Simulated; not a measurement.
F2Si···CH5N

Input

```
crystal:
  periodic: [false, false, false]
  atoms:
    - {symbol: Si, position_ang: [-0.518378, -0.396750, -1.845325]}
    - {symbol: F, position_ang: [0.375061, -1.685030, -1.361634]}
    - {symbol: F, position_ang: [-1.868440, -0.661240, -0.951421]}
    - {symbol: H, position_ang: [-0.229149, 1.576689, -0.238932]}
    - {symbol: N, position_ang: [0.268925, 0.691185, -0.259546]}
    - {symbol: C, position_ang: [0.203852, 0.027087, 1.053395]}
    - {symbol: H, position_ang: [1.231065, 0.906807, -0.505337]}
    - {symbol: H, position_ang: [-0.838690, -0.188834, 1.278251]}
    - {symbol: H, position_ang: [0.741875, -0.916610, 0.988378]}
    - {symbol: H, position_ang: [0.633878, 0.646698, 1.842468]}
basis:
  gaussian: {orbitals: def2-TZVPP}
hamiltonian: {xc: pbe0, dispersion: d4}
output: {orbitals: {seedname: orbitals}}
```

Run with:

```sh
dft run in.yaml --threads 4 --pin off --events-out ev --progress --plain --max-ram 9574MiB
```

The reactant side of a reaction path; geometry: PBE0-D4/def2-TZVP.

Level of theory: RKS PBE0-D4/def2-TZVPP.

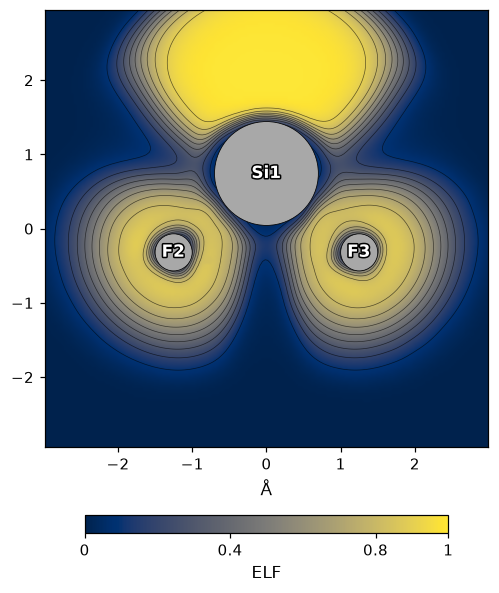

Figure 1. Electron localisation function on the plane of atoms F2, Si1 and F3. Grey discs cover the atomic cores.

What does the map show?

Answer.
- The plane passes through Si and F nuclei.
- Si–F (1.64 Å): the ELF peaks at about 0.85 in the valence shell of F, 0.6 Å from its nucleus, and is about 0.55 at the midpoint.
- The ELF also peaks beside F2, F3 and Si1, away from the bonds: lone-pair regions.

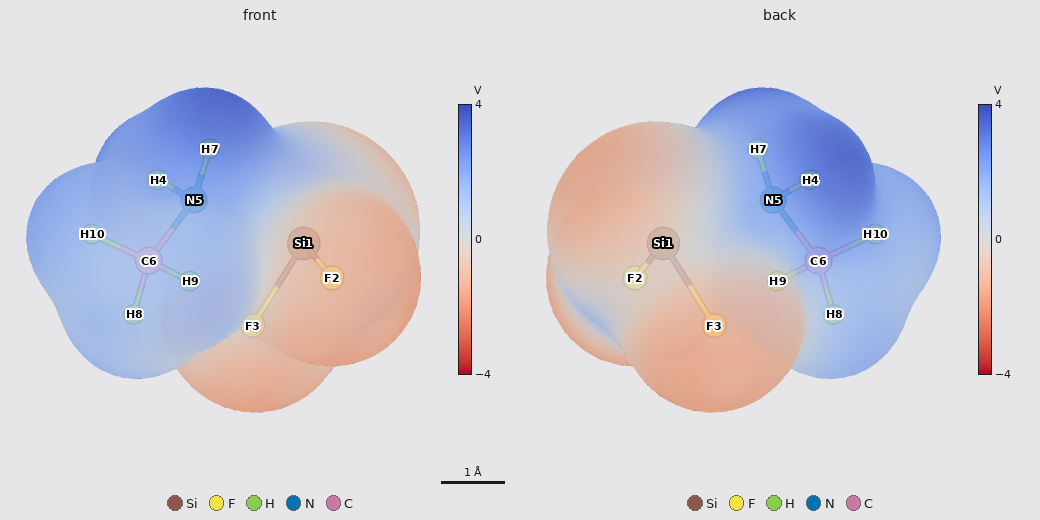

Figure 2. The molecular electrostatic potential painted on the density surface at 0.004 e/bohr³, seen from the front and from behind; the colour scale runs from red (negative) to blue (positive).

Which sites attract a positive test charge, and which a negative one?

Answer. A positive charge is drawn to the negative regions and a negative charge to the positive ones. The most negative region (about −1.5 V) lies over Si1, F2 and F3, the most positive (about +3.5 V) over H4 and H7.

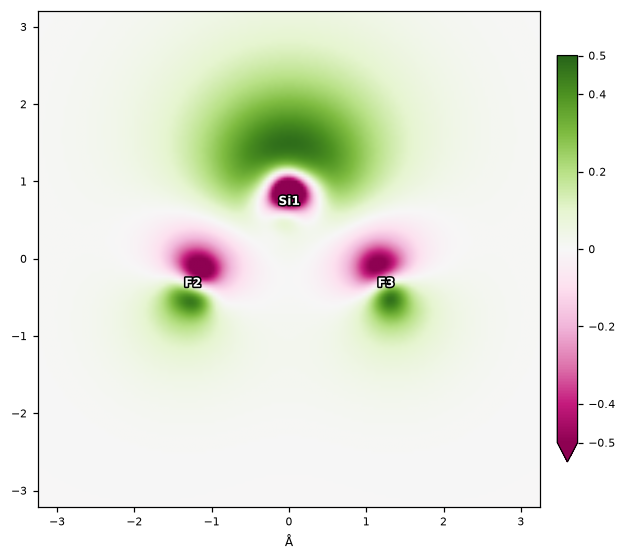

Figure 3. The HOMO on the plane of atoms F2, Si1 and F3 (values in Å⁻³ᐟ²; the overall sign is arbitrary).

Describe this orbital and give its energy.

Answer. It lies mainly on Si1 (about 75 %), N5 (about 10 %), F3 (about 5 %) and F2 (about 5 %). Its energy is −6.07 eV.

Cost: the PBE0-D4/def2-TZVPP run behind this (10 atoms in its input) took 6.5 s of wall time on 4 threads of Intel Xeon at 2.5 GHz. The host was shared with other jobs. The program was a development build.
